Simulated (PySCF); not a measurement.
System: C₂H₉FO₂Si₂.

Input

```
{"job": {"kind": "nmr", "xc": "PBE0", "basis": "pcSseg-1"}, "charge": 0, "multiplicity": 1}
F     -3.539254     0.606603    -0.794544
C     -2.239104     0.812087    -0.377394
Si    -1.497907    -0.814599     0.290226
O     -0.024709    -0.301760     0.739390
C      1.034279    -1.043156     1.233175
O      2.226424    -0.467749     0.904758
Si     2.371881     0.922322     0.051710
H     -2.283879     1.599132     0.379872
H     -1.697991     1.201555    -1.243921
H     -1.421495    -1.839513    -0.753561
H     -2.259065    -1.324765     1.433677
H      0.951775    -1.100027     2.330844
H      1.005390    -2.068075     0.831682
H      1.826831     0.784407    -1.300817
H      1.715076     2.046345     0.720124
H      3.824149     0.996135     0.078334
```

Command:

```sh
OMP_NUM_THREADS=1 python probes_run.py task.json out
```

Geometry: GFN2-xTB.

These are results of PBE0/pcSseg-1, SCF density, gas phase, non-relativistic in PySCF 2.14.0, not measurements.

What can the converged electron density and electron localisation function tell about the bonding?

C–O (1.38 Å): ρ at the midpoint is about 2.2 e/Å³, with its minimum of 1.8 e/Å³ about 0.5 Å from C; the ELF peaks at about 0.90 between the atoms; a shared but strongly polarised pair.
C–F (1.38 Å): ρ at the midpoint is about 2 e/Å³, with its minimum of 1.6 e/Å³ about 0.5 Å from C; the ELF peaks at about 0.85 between the atoms: a polar covalent bond.
Si–O (1.62 Å): the density is about 1.1 e/Å³ at the midpoint; the ELF peaks at about 0.85 between the atoms (a polar covalent bond).
C–Si (1.91 Å): ρ at the midpoint is about 0.96 e/Å³; the ELF peaks at about 1 between the atoms, as expected for localised, covalent bonding.

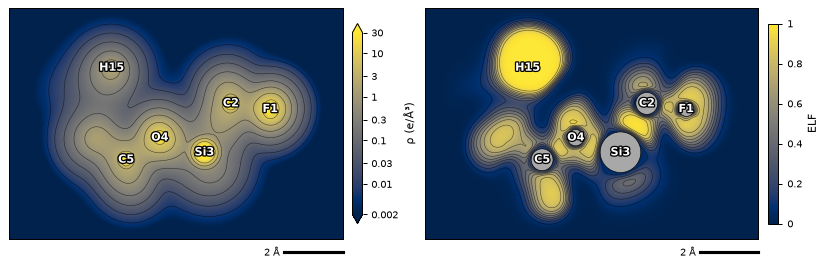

Computed electron density and electron localisation function on the plane of atoms C2, Si3 and O4, in this order. Grey discs cover the atomic cores in the ELF map. 

Cost: the PBE0/pcSseg-1 NMR shielding run behind this (16 atoms in its input) took 59 s on one thread of Arm Neoverse N1, with a peak memory of 0.81 GiB. The host was shared with other jobs, which can slow a run.
